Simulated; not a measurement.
Consider MoSeS monolayer, Janus.

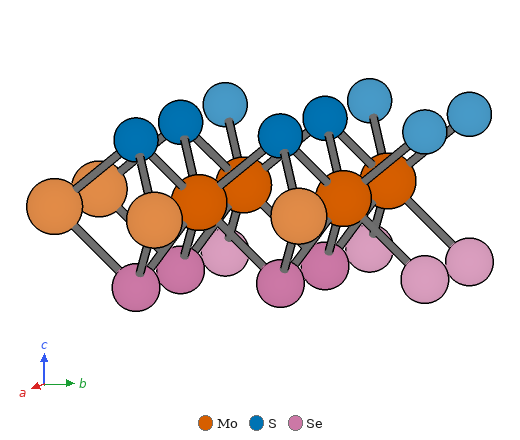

The structure (molybdenum orange, sulfur blue, selenium pink). 2×2×1 cells are drawn. Some periodic images of atoms are drawn too.

The cell holds 3 atoms: 1 Mo, 1 S and 1 Se. Its edges and angles: a = 3.203 Å, b = 3.203 Å, c = 30.400 Å, α = 90.0°, β = 90.0°, γ = 120.0°. It derives from MoSeS. Vacuum lies along c.

```
Mo S Se
1.0
     3.20311    0.00000    0.00000
    -1.60155    2.77397    0.00000
     0.00000    0.00000   30.40000
Mo S Se
1 1 1
Direct
  0.33333 0.66667 0.32975
  0.66667 0.33333 0.37989
  0.66667 0.33333 0.27391
```

Computed with an electronic-structure code: DFT PBEsol, scalar-relativistic, plane waves, PAW; PAW set soft_1. Run with cutoff 420 eV, 12×12×1 k-mesh, 6×6×1 q-mesh, fixed occupations, PAW set soft 1. Values taken over the cell's volume include its vacuum. In a sheet or slab the interpolated bending branch near Γ is rough, since the rotational sum rule isn't imposed. The program warns that the interpolation holds no quadrupole term, so branches close to Γ can be off in this crystal. The PAW files were made for PBE and serve the other functionals too. The starting cell was built on a prototype and not taken from a measurement.

Phonopy on the run's constants, 21x21x1 mesh, Gaussian sigma 3.4 cm-1. Interpolated from a 6×6×1 q mesh.

Q: What does the calculation give for the partial phonon density of states against wavenumber?

The top quarter of the spectrum is 64 % motion of S, the lightest element. Distinct peaks of the partial phonon density of states (Mo) stand at 146, 247, 274 and 355 cm⁻¹; the one at 355 cm⁻¹ is strongest.

The partial phonon density of states has structure finer than the step of the table below, so its rows give means over 25 cm⁻¹, whole bins alone (the curve runs from -10 to 465 cm⁻¹). Peaks (cm⁻¹: height): Mo 145.5: 0.0164, 247.1: 0.0196, 274.0: 0.0215, 354.7: 0.0446; S 247.1: 0.0152, 274.0: 0.0185, 354.7: 0.0849; Se 145.5: 0.0230, 175.4: 0.0218, 238.1: 0.0310, 277.0: 0.0298, 357.7: 0.00417.

Table of partial phonon density of states by wavenumber; means over each step; values in 1/cm⁻¹/cell:

```csv
wavenumber (cm⁻¹),Mo,S,Se
25,0.00175,6.2e-4,0.00158
50,0.00275,0.00100,0.00267
75,0.00377,0.00134,0.00404
100,0.00578,0.00194,0.00714
125,0.0102,0.00299,0.0153
150,0.0122,0.00267,0.0164
175,0.00801,0.00137,0.0146
200,7.7e-4,0.00115,0.00242
225,0.00858,0.00958,0.0175
250,0.0124,0.0103,0.0172
275,0.0121,0.0101,0.0164
300,4.2e-4,4.1e-4,0.00109
325,1.6e-4,2.4e-4,1.1e-5
350,0.0269,0.0472,0.00234
375,0.00750,0.0166,5.3e-4
400,0.00363,0.00755,1.1e-4
425,0.00205,0.00397,7.8e-5
450,3.2e-4,6.1e-4,1.3e-5
```

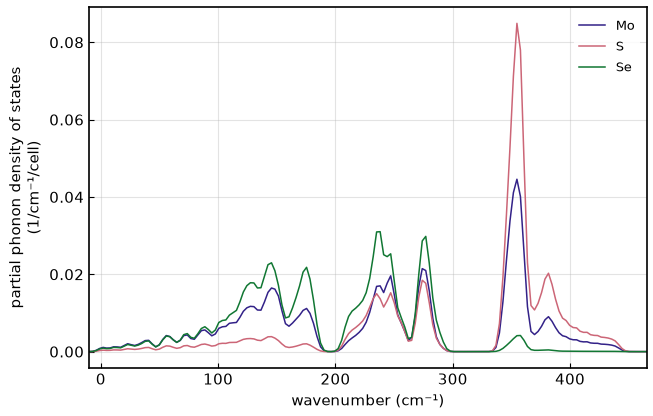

Partial phonon density of states against wavenumber.

The run (DFPT phonons, PBEsol, MoSeS, 3 atoms, k-mesh 12×12×1, cutoff 420 eV, q-mesh 6×6×1) took 7.1 min on 8 threads of Arm Neoverse V1, shared host.

[Logs are printed without paths, hosts, clocks, repeated set-up lines and the standing remarks that a program may print on its own settings, such as how far it seeks lower states.]

[Hosts, paths, dates, database ids (printed as entryN), source tags and the programs' standing remarks are cut or masked in the printed files.]
